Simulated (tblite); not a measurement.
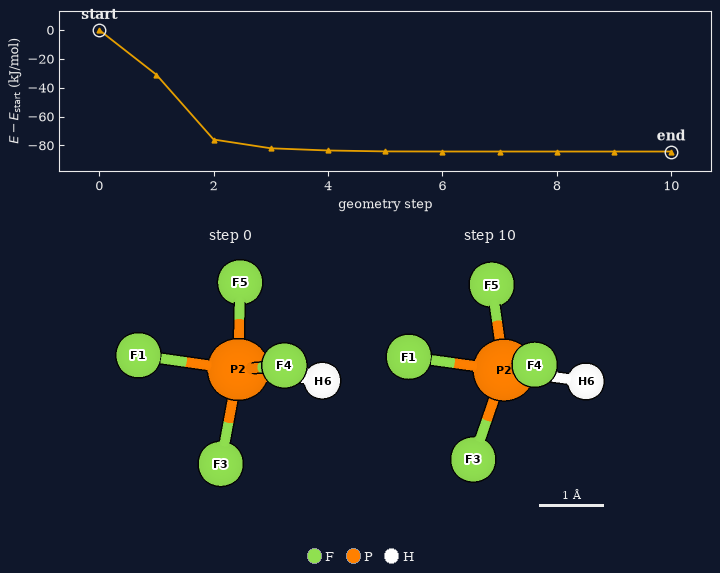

First and last geometry of a relaxation of PHF₄, with the history of the run. The picture is a ball-and-stick view, seen from a free direction.

The calculation used GFN2-xTB geometry optimisation, gas phase (tblite). 

### Read the history and describe the run.

It converged. The largest move after the best rigid fit is that of F1, 0.19 Å. By element the largest moves are F 0.19 Å, P 0.11 Å, H 0.08 Å. Near-neighbour distances that change, for instance: F1–P2 1.683 → 1.599 Å, P2–F5 1.668 → 1.600 Å, P2–F3 1.657 → 1.600 Å, P2–H6 1.411 → 1.378 Å. Bond angles that change, for instance: F4–P2–H6 84.0° → 92.6°, F1–P2–F3 96.1° → 87.5°, F1–P2–F5 95.8° → 87.5°. After 10 geometry steps the energy has fallen by 84.2 kJ/mol. The run took 0.04 s on 1 thread of Arm Neoverse V1, on a shared host.
